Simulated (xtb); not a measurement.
**CH7BO2Si (charge −1): frequency calculation**

- system: CH7BO2Si, charge −1, multiplicity 2
- method: GFN1-xTB, GBSA solvent ch2cl2 (xtb 6.7.1)

The geometry was optimised with GFN1-xTB/GBSA(ch2cl2).

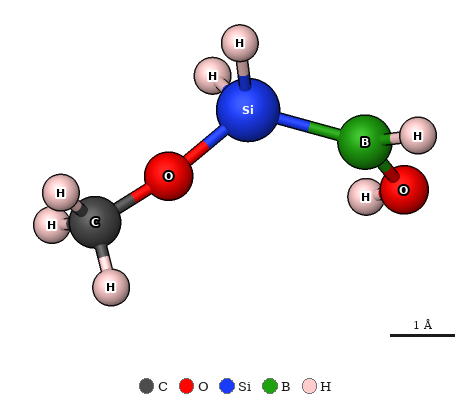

Fig. 1: The structure as given in the input (ball-and-stick view, seen at a tilt).

The input (mol.xyz):
```
12
CH7BO2Si
C     -1.450698    -0.058299     1.887736
O     -0.422452    -0.097976     0.929857
Si     0.947160    -0.055377    -0.055824
B      0.948287    -0.407264    -1.939498
O      0.500577     0.530927    -3.011101
H     -1.577840     0.958014     2.281738
H     -1.225718    -0.726618     2.728727
H     -2.402723    -0.375488     1.442750
H      1.448799     1.271680     0.292857
H      1.822940    -1.009520     0.611595
H      1.171783    -1.495490    -2.457116
H      0.316885     1.410212    -2.677622
```

File xcontrol:
```
$chrg -1
$spin 1
$end
```

Run as:
```bash
xtb mol.xyz --gfn 1 --input xcontrol --gbsa ch2cl2 --pop --hess > mol.out
```

What the program printed:
```
* xtb version 6.7.1
   ID    Z sym.   atoms
    1    6 C      1
    2    8 O      2, 5
    3   14 Si     3
    4    5 B      4
    5    1 H      6-12

           -------------------------------------------------
          |                Calculation Setup                |
           -------------------------------------------------

          program call               : xtb mol.xyz --gfn 1 --input xcontrol --gbsa ch2cl2 --pop --hess
          coordinate file            : mol.xyz
          omp threads                :                     1

           -------------------------------------------------
          |                 G F N 1 - x T B                 |
           -------------------------------------------------

      * Hamiltonian:
        H0-scaling (s, p, d)           1.850000    2.250000    2.000000
        zeta-weighting                 0.000000
      * Dispersion:
        s8                             2.400000
        a1                             0.630000
        a2                             5.000000
        s9                             0.000000
      * Repulsion:
        kExp                           1.500000
        rExp                           1.000000
      * Coulomb:
        alpha                          2.000000
        third order                    atomic
        anisotropic                    false
      * Halogen bond correction:
        rad-scale                      1.300000
        damping                        0.440000

      * Solvation model:               GBSA
        Solvent                        ch2cl2
        Parameter file                 internal GFN1-xTB/GBSA
        Dielectric constant                7.0000E+00
        Reference state                gsolv [1 M gas/solution]
        Free energy shift                  3.5459E-03 Eh       2.2251E+00 kcal/mol
        Temperature                        2.9815E+02 K
        Density                            1.3300E+00 kg/L
        Solvent mass                       8.4930E+01 g/mol
        Interaction kernel             Still
        Born radius scaling (c1)           1.4929E+00
        Born radii integrator          GBOBC
        Born offset                        6.4057E-02 a0       1.2105E-01 AA
        H-bond correction              false
        Ion screening                  false
        Surface tension                    1.0000E-05 Eh       1.5569E+01 dyn/cm
        Grid points                               230 per atom

          ...................................................
          :                      SETUP                      :
          :.................................................:
          :  # basis functions                  40          :
          :  # atomic orbitals                  39          :
          :  # shells                           25          :
          :  # electrons                        31          :
          :  # halogen bonds                     0          :
          :  max. iterations                   250          :
          :  Hamiltonian                  GFN1-xTB          :
          :  restarted?                      false          :
          :  GBSA solvation                   true          :
          :  PC potential                    false          :
          :  electronic temp.          300.0000000     K    :
          :  accuracy                    1.0000000          :
          :  -> integral cutoff          0.2500000E+02      :
          :  -> integral neglect         0.1000000E-07      :
          :  -> SCF convergence          0.1000000E-05 Eh   :
          :  -> wf. convergence          0.2000000E-04 e    :
          :  Broyden damping             0.4000000          :
          :  net charge                         -1          :
          :  unpaired electrons                  1          :
          ...................................................

 iter      E             dE          RMSdq      gap      omega  full diag
   1    -19.0021778 -0.190022E+02  0.761E+00    2.99       0.0  T
   2    -19.0377179 -0.355401E-01  0.452E+00    3.06       1.0  T
   3    -19.0386795 -0.961539E-03  0.884E-01    2.67       1.0  T
   4    -19.0409217 -0.224218E-02  0.232E-01    2.77       1.0  T
   5    -19.0412533 -0.331597E-03  0.448E-02    2.73       1.0  T
   6    -19.0412574 -0.409763E-05  0.724E-03    2.74       4.0  T
   7    -19.0412575 -0.124349E-06  0.463E-03    2.75       6.2  T
   8    -19.0412576 -0.121106E-06  0.228E-04    2.75     126.8  T
   9    -19.0412576 -0.432355E-09  0.612E-05    2.75     472.0  T
  10    -19.0412576 -0.102780E-10  0.383E-05    2.75     754.0  T

   *** convergence criteria satisfied after 10 iterations ***

         #    Occupation            Energy/Eh            Energy/eV
      -------------------------------------------------------------
         1        2.0000           -0.7305442             -19.8791
       ...           ...                  ...                  ...
        10        2.0000           -0.4493798             -12.2282
        11        2.0000           -0.4489339             -12.2161
        12        2.0000           -0.4426882             -12.0462
        13        2.0000           -0.4188032             -11.3962
        14        2.0000           -0.3933519             -10.7037
        15        2.0000           -0.3442001              -9.3662
        16        1.0000           -0.2186745              -5.9504 (HOMO)
        17                         -0.1177570              -3.2043 (LUMO)
        18                         -0.1042832              -2.8377
        19                         -0.0726293              -1.9763
        20                         -0.0476852              -1.2976
        21                         -0.0470657              -1.2807
       ...                                ...                  ...
        39                          1.4867193              40.4557
      -------------------------------------------------------------
                  HL-Gap            0.1009175 Eh            2.7461 eV
             Fermi-level           -0.2248265 Eh           -6.1178 eV

 SCC (total)                   0 d,  0 h,  0 min,  0.010 sec
 SCC setup                      ...        0 min,  0.000 sec (  2.522%)
 Dispersion                     ...        0 min,  0.000 sec (  0.308%)
 classical contributions        ...        0 min,  0.000 sec (  0.171%)
 integral evaluation            ...        0 min,  0.002 sec ( 24.389%)
 iterations                     ...        0 min,  0.003 sec ( 26.410%)
 molecular gradient             ...        0 min,  0.004 sec ( 44.925%)
 printout                       ...        0 min,  0.000 sec (  1.194%)

         :::::::::::::::::::::::::::::::::::::::::::::::::::::
         ::                     SUMMARY                     ::
         :::::::::::::::::::::::::::::::::::::::::::::::::::::
         :: total energy             -18.906667208950 Eh    ::
         :: total w/o Gsasa/hb       -18.903189939088 Eh    ::
         :: gradient norm              0.000322689308 Eh/a0 ::
         :: HOMO-LUMO gap              2.746104003013 eV    ::
         ::.................................................::
         :: SCC energy               -19.041257603083 Eh    ::
         :: -> electrostatic           0.207973823468 Eh    ::
         :: -> Gsolv                  -0.094065512222 Eh    ::
         ::    -> Gelec               -0.090588242360 Eh    ::
         ::    -> Gsasa               -0.007023146491 Eh    ::
         ::    -> Ghb                  0.000000000000 Eh    ::
         ::    -> Gshift               0.003545876630 Eh    ::
         :: repulsion energy           0.137880534513 Eh    ::
         :: dispersion energy         -0.003290140380 Eh    ::
         :: halogen bond corr.         0.000000000000 Eh    ::
         :: add. restraining           0.000000000000 Eh    ::
         :: total charge              -1.000000000000 e     ::
         :::::::::::::::::::::::::::::::::::::::::::::::::::::

           -------------------------------------------------
          |                Numerical Hessian                |
           -------------------------------------------------
step length          :   0.00500
SCC accuracy         :   0.30000
Hessian scale factor :   1.00000
frozen atoms in %    :   0.00000    0
RMS gradient         :   0.00032
estimated CPU  time      0.01 min

writing file <hessian>.

 projected vibrational frequencies (cm⁻¹)
eigval :       -0.00    -0.00    -0.00     0.00     0.00     0.00
eigval :       67.18    72.59   113.79   151.12   188.14   224.44
eigval :      319.33   495.81   531.28   562.70   697.18   775.13
eigval :      825.66   883.24   912.17   968.85  1162.70  1177.08
eigval :     1178.90  1190.04  1449.75  1487.51  1489.01  2111.69
eigval :     2149.67  2262.86  2969.79  2990.79  2991.57  3723.05
           -------------------------------------------------
          |                Property Printout                |
           -------------------------------------------------

    * Orbital Energies and Occupations

         #    Occupation            Energy/Eh            Energy/eV
      -------------------------------------------------------------
         1        2.0000           -0.7305443             -19.8791
       ...           ...                  ...                  ...
         4        2.0000           -0.5615702             -15.2811
         5        2.0000           -0.5475005             -14.8982
         6        2.0000           -0.5441079             -14.8059
         7        2.0000           -0.5439242             -14.8009
         8        2.0000           -0.5026651             -13.6782
         9        2.0000           -0.4736266             -12.8880
        10        2.0000           -0.4493799             -12.2283
        11        2.0000           -0.4489341             -12.2161
        12        2.0000           -0.4426884             -12.0462
        13        2.0000           -0.4188034             -11.3962
        14        2.0000           -0.3933519             -10.7037
        15        2.0000           -0.3442003              -9.3662
        16        1.0000           -0.2186748              -5.9504 (HOMO)
        17                         -0.1177572              -3.2043 (LUMO)
        18                         -0.1042833              -2.8377
        19                         -0.0726294              -1.9763
        20                         -0.0476853              -1.2976
        21                         -0.0470657              -1.2807
        22                         -0.0295417              -0.8039
        23                         -0.0137293              -0.3736
        24                         -0.0007655              -0.0208
        25                          0.0075680               0.2059
        26                          0.0160019               0.4354
        27                          0.0982170               2.6726
       ...                                ...                  ...
        39                          1.4867192              40.4557
      -------------------------------------------------------------
                  HL-Gap            0.1009176 Eh            2.7461 eV
             Fermi-level           -0.2248267 Eh           -6.1178 eV

  Mulliken/CM5 charges         n(s)   n(p)   n(d)
     1C     0.17956  0.06301   0.962  2.859  0.000
     2O    -0.46646 -0.53169   1.636  4.830  0.000
     3Si   -0.02587 -0.17343   1.145  2.065  0.816
     4B     0.05544 -0.10292   0.937  2.008  0.000
     5O    -0.66809 -0.82196   1.712  4.956  0.000
     6H     0.01445  0.07258   0.986  0.000  0.000
     7H     0.01384  0.07195   0.986  0.000  0.000
     8H     0.01062  0.06873   0.989  0.000  0.000
     9H    -0.12347 -0.03227   1.123  0.000  0.000
    10H    -0.12317 -0.03148   1.123  0.000  0.000
    11H    -0.17259 -0.06949   1.173  0.000  0.000
    12H     0.30574  0.48697   0.694  0.000  0.000

Wiberg/Mayer (AO) data.
largest (>0.10) Wiberg bond orders for each atom

 ---------------------------------------------------------------------------
Molecule has no symmetry elements
It seems to be the C1 point group
     #   Z sym  total        # sym  WBO       # sym  WBO       # sym  WBO
 ---------------------------------------------------------------------------
     1   6 C    3.927 --     8 H    0.985     6 H    0.984     7 H    0.984
                             2 O    0.933
     2   8 O    2.258 --     3 Si   1.249     1 C    0.933
     3  14 Si   4.703 --     4 B    1.416     2 O    1.249    10 H    0.946
                             9 H    0.943
     4   5 B    3.325 --     3 Si   1.416     5 O    0.925    11 H    0.909
     5   8 O    1.905 --     4 B    0.925    12 H    0.901
     6   1 H    1.011 --     1 C    0.984
     7   1 H    1.011 --     1 C    0.984
     8   1 H    1.014 --     1 C    0.985
     9   1 H    0.987 --     3 Si   0.943
    10   1 H    0.987 --     3 Si   0.946
    11   1 H    0.980 --     4 B    0.909
    12   1 H    0.922 --     5 O    0.901
 ---------------------------------------------------------------------------

Topologies differ in total number of bonds
Writing topology from bond orders to xtbtopo.mol

 dipole moment from electron density (au)
     X       Y       Z
  -2.2533   0.9296   3.0371  total (Debye):    9.898

           -------------------------------------------------
          |               Frequency Printout                |
           -------------------------------------------------
 projected vibrational frequencies (cm⁻¹)
eigval :       -0.00    -0.00    -0.00     0.00     0.00     0.00
eigval :       67.18    72.59   113.79   151.12   188.14   224.44
eigval :      319.33   495.81   531.28   562.70   697.18   775.13
eigval :      825.66   883.24   912.17   968.85  1162.70  1177.08
eigval :     1178.90  1190.04  1449.75  1487.51  1489.01  2111.69
eigval :     2149.67  2262.86  2969.79  2990.79  2991.57  3723.05
 reduced masses (amu)
   1: 14.83   2: 15.46   3: 12.78   4: 15.96   5: 16.58   6: 15.76   7:  8.04   8:  7.32
   9: 10.40  10: 12.97  11: 11.04  12: 12.58  13:  5.01  14: 11.43  15:  8.82  16: 11.61
  17: 13.72  18:  2.66  19:  1.90  20:  2.68  21:  3.85  22:  9.89  23: 12.22  24:  3.71
  25:  3.98  26:  6.93  27:  2.43  28:  1.50  29:  1.47  30:  1.91  31:  1.67  32:  1.72
  33:  1.22  34:  1.97  35:  1.97  36:  1.88
 IR intensities (km·mol⁻¹)
   1: 14.20   2:  5.42   3:  1.51   4: 12.57   5: 16.30   6:  6.71   7:  5.55   8:  2.03
   9:  4.08  10:  7.29  11: 37.24  12: 19.71  13:218.81  14: 99.30  15: 30.63  16:138.55
  17:245.44  18:170.95  19:186.91  20:580.34  21: 79.59  22: 28.37  23:290.89  24:  0.91
  25: 50.67  26:114.11  27:  0.08  28:  3.87  29:  4.59  30:468.75  31:261.44  32:454.95
  33: 82.44  34: 43.99  35: 48.08  36: 15.79
 Raman intensities (Ä⁴*amu⁻¹)
   1:  0.00   2:  0.00   3:  0.00   4:  0.00   5:  0.00   6:  0.00   7:  0.00   8:  0.00
   9:  0.00  10:  0.00  11:  0.00  12:  0.00  13:  0.00  14:  0.00  15:  0.00  16:  0.00
  17:  0.00  18:  0.00  19:  0.00  20:  0.00  21:  0.00  22:  0.00  23:  0.00  24:  0.00
  25:  0.00  26:  0.00  27:  0.00  28:  0.00  29:  0.00  30:  0.00  31:  0.00  32:  0.00
  33:  0.00  34:  0.00  35:  0.00  36:  0.00
 output can be read by thermo (or use thermo option).
 writing <g98.out> molden fake output.
 recommended (thermochemical) frequency scaling factor: 1.0
           -------------------------------------------------
          |             Thermodynamic Functions             |
           -------------------------------------------------

c1  symmetry found (for desy threshold:  0.10E+00) used in thermo

          ...................................................
          :                      SETUP                      :
          :.................................................:
          :  # frequencies                          30      :
          :  # imaginary freq.                       0      :
          :  linear?                             false      :
          :  only rotor calc.                    false      :
          :  symmetry                               c1      :
          :  rotational number                       1      :
          :  scaling factor                  1.0000000      :
          :  rotor cutoff                   50.0000000 cm⁻¹ :
          :  imag. cutoff                  -20.0000000 cm⁻¹ :
          :.................................................:

    mode    ω/cm⁻¹     T·S(HO)/kcal·mol⁻¹    T·S(FR)/kcal·mol⁻¹   T·S(vib)
   ------------------------------------------------------------------------
       1     67.18    -1.26245 ( 76.52%)    -0.96873 ( 23.48%)    -1.19349
       2     72.59    -1.21698 ( 81.63%)    -0.94581 ( 18.37%)    -1.16716
       3    113.79    -0.95501 ( 96.41%)    -0.81274 (  3.59%)    -0.94990
       4    151.12    -0.79250 ( 98.82%)    -0.72875 (  1.18%)    -0.79175
       5    188.14    -0.66967 ( 99.50%)    -0.66387 (  0.50%)    -0.66964
       6    224.44    -0.57332 ( 99.75%)    -0.61162 (  0.25%)    -0.57342
   ------------------------------------------------------------------------

   temp. (K)  partition function   enthalpy   heat capacity  entropy
                                   cal/mol     cal/K/mol   cal/K/mol   J/K/mol
 298.15  VIB   262.                 3489.371     20.868     22.351
         ROT  0.186E+06              888.752      2.981     27.097
         INT  0.488E+08             4378.124     23.849     49.448
         TR   0.826E+27             1481.254      4.968     39.385
         TOT                        5859.3775    28.8175    88.8331   371.6776

       T/K    H(0)-H(T)+PV         H(T)/Eh          T*S/Eh         G(T)/Eh
   ------------------------------------------------------------------------
    298.15    0.933751E-02    0.916318E-01    0.422075E-01    0.494243E-01
   ------------------------------------------------------------------------

         :::::::::::::::::::::::::::::::::::::::::::::::::::::
         ::                  THERMODYNAMIC                  ::
         :::::::::::::::::::::::::::::::::::::::::::::::::::::
         :: total free energy         -18.857242859617 Eh   ::
         ::.................................................::
         :: total energy              -18.906667209074 Eh   ::
         :: zero point energy           0.082294295257 Eh   ::
         :: G(RRHO) w/o ZPVE           -0.032869945800 Eh   ::
         :: G(RRHO) contrib.            0.049424349457 Eh   ::
         :::::::::::::::::::::::::::::::::::::::::::::::::::::

           -------------------------------------------------
          | TOTAL ENERGY              -18.906667209074 Eh   |
          | TOTAL ENTHALPY            -18.815035401380 Eh   |
          | TOTAL FREE ENERGY         -18.857242859617 Eh   |
          | GRADIENT NORM               0.000322835381 Eh/α |
          | HOMO-LUMO GAP               2.746107446329 eV   |
           -------------------------------------------------

------------------------------------------------------------------------
------------------------------------------------------------------------
 total:
 *  cpu-time:     0 d,  0 h,  0 min,  0.617 sec
 * ratio c/w:     1.000 speedup
 SCF:
 *  cpu-time:     0 d,  0 h,  0 min,  0.010 sec
 * ratio c/w:     1.000 speedup
 analytical hessian:
 *  cpu-time:     0 d,  0 h,  0 min,  0.600 sec
 * ratio c/w:     1.000 speedup
```

Standard error:
```
normal termination of xtb
```

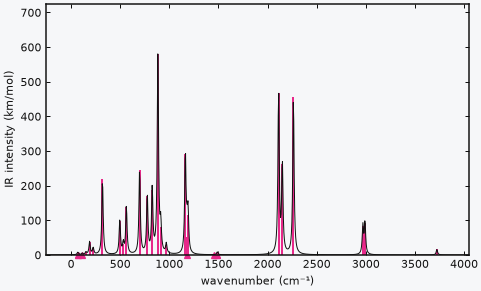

Fig. 2: Harmonic infrared spectrum, unscaled: sticks (degenerate modes added up, dark ones marked on the axis) with a Lorentzian envelope of 16 cm⁻¹ full width, scaled to the tallest stick. 30 modes from 67 to 3723 cm⁻¹, none imaginary. The strongest line is at 883 cm⁻¹ (580 km/mol).

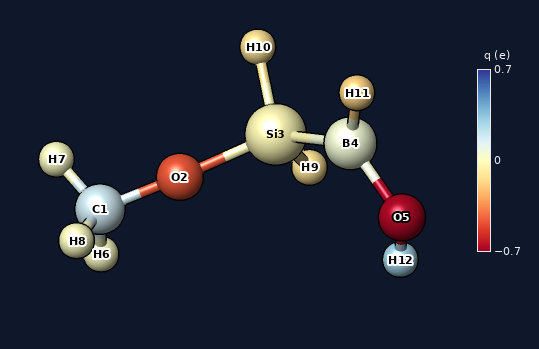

Fig. 3: Mulliken charges, as the colour of each atom (ball-and-stick view, seen at a tilt; atoms are numbered from 1 in the order of the input). By element: C +0.18, O −0.67 to −0.47, Si −0.03, B +0.06 and H −0.17 to +0.31 e.

Summary:

| quantity | value |
| --- | --- |
| outcome | converged |
| electrons treated | 31 |
| total energy | −18.906667 hartree |
| dispersion energy | −0.003290 hartree |
| solvation energy | −0.094066 hartree |
| basis functions | 40 |
| zero-point energy | 0.082294 hartree |
| wavenumbers, lowest and highest | 67 and 3723 cm⁻¹ |
| hardware | 1 thread of Intel Xeon @ 2.90GHz (Ice Lake), 16 GiB of memory available, shared host |
| wall time | 0.64 s |
| peak memory | 0.069 GiB |
